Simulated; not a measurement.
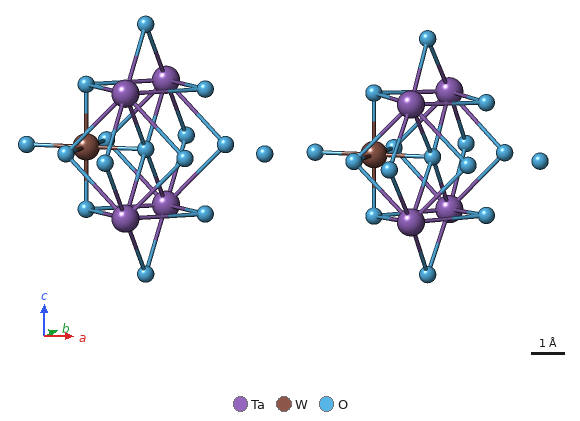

Two geometries of crystalline Ta₂WO₆ (a generated structure, set up in Fm-3m) (coarse preliminary run), drawn at one scale. One is the start of a relaxation, the other its converged end. The picture is a ball-and-stick view of the atoms within 4.2 Å of the atom that moves most (axes of the conventional cell (4 times the calculation's cell)), seen slightly off an axis. Lengths and directions refer to the drawn axes.

These are results of DFT PBE, scalar-relativistic, plane waves, PAW, not measurements. Set-up: plane-wave cutoff 420 eV; k-point mesh 4 × 4 × 4; occupations gaussian; smearing width 0.1 eV; collinear spin; cell and atoms relaxed; force threshold 0.04 eV/Å; at most 70 steps.

Q: Which of the two is the end point?

A: The right one is the relaxed one. The energy falls by 132 meV per atom in 4 accepted moves (6 points after the start). The largest force component goes from 0.029 to 0.0046 eV/Å. The pressure goes from −16.55 to 0.01 GPa. At 2 points the geometry stayed and the basis and grid were re-selected for the new cell (energy shift of 3.6 meV per atom at most each time). The largest moves relative to the cell, 0.080 Å, are those of O atoms. Ta and W stay in place. Cell: a = b = c 7.722 → 7.291 Å (−5.6 %). Volume −15.8 %. Among the contacts that change: Ta–W 3.344 → 3.157 Å, O–Ta 2.730 → 2.579 Å, O–W 1.930 → 1.902 Å. Bond angles that change, for instance: Ta–O–Ta 180.0° → 176.5°. The space group stays Fm-3m (No. 225).

Timing: the PBE cell relaxation behind this (9 atoms in its input) took 42 s of wall time on one thread of Arm Neoverse V2, with a peak memory of 0.45 GiB. Command: `dft run input.yaml --threads 1 --pin off --max-ram 2048MiB --backend cpu --events-out ev --progress --plain --runs-dir out`. The host was shared with other jobs. The program was a development build.
